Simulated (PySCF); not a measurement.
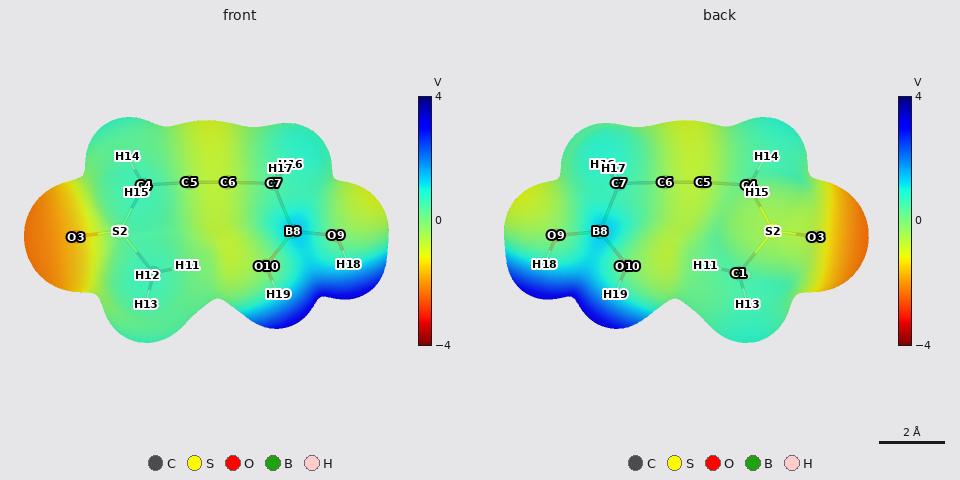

*C$_{5}$H$_{9}$BO$_{3}$S. The molecular electrostatic potential painted on the density surface at 0.002 e/bohr³, seen from the front and from behind; the colour scale runs from red (negative) to blue (positive).*

Geometry: GFN2-xTB.

Computed with PBE0/pcSseg-1, SCF density, gas phase, non-relativistic (PySCF 2.14.0).

```yaml
atoms:
  - { symbol: C, position_ang: [1.9936, 1.1875, -0.1696] }
  - { symbol: S, position_ang: [2.8490, -0.4269, 0.0749] }
  - { symbol: O, position_ang: [4.0635, -0.1271, 0.8392] }
  - { symbol: C, position_ang: [1.6305, -1.0690, 1.3547] }
  - { symbol: C, position_ang: [0.3102, -1.1253, 0.7993] }
  - { symbol: C, position_ang: [-0.7690, -1.1233, 0.2740] }
  - { symbol: C, position_ang: [-2.0671, -1.0823, -0.3626] }
  - { symbol: B, position_ang: [-2.2997, 0.2436, -1.2352] }
  - { symbol: O, position_ang: [-3.5311, 0.4259, -1.7641] }
  - { symbol: O, position_ang: [-1.2712, 1.1078, -1.4082] }
  - { symbol: H, position_ang: [0.9784, 0.9914, -0.4971] }
  - { symbol: H, position_ang: [2.0072, 1.7414, 0.7629] }
  - { symbol: H, position_ang: [2.5415, 1.7355, -0.9294] }
  - { symbol: H, position_ang: [1.9966, -2.0564, 1.6393] }
  - { symbol: H, position_ang: [1.6928, -0.3970, 2.2110] }
  - { symbol: H, position_ang: [-2.8455, -1.1586, 0.4002] }
  - { symbol: H, position_ang: [-2.1745, -1.9606, -1.0044] }
  - { symbol: H, position_ang: [-3.6804, 1.2108, -2.2928] }
  - { symbol: H, position_ang: [-1.4347, 1.8921, -1.9342] }
```

Question: Where is the surface potential most negative and most positive?

Answer: The most negative region (about −2.3 V) lies over O3, the most positive (about +3.3 V) over H18 and H19. O3 is a likely acceptor of a hydrogen bond.

Question: What dipole moment does the calculation give?

Answer: Its dipole moment is 6.65 D.

Time and hardware: the PBE0/pcSseg-1 NMR shielding run behind this (19 atoms in its input) took 1.7 min of wall time on one thread of Arm Neoverse N1, with a peak memory of 0.99 GiB. The host was shared with other jobs, which can slow a run.
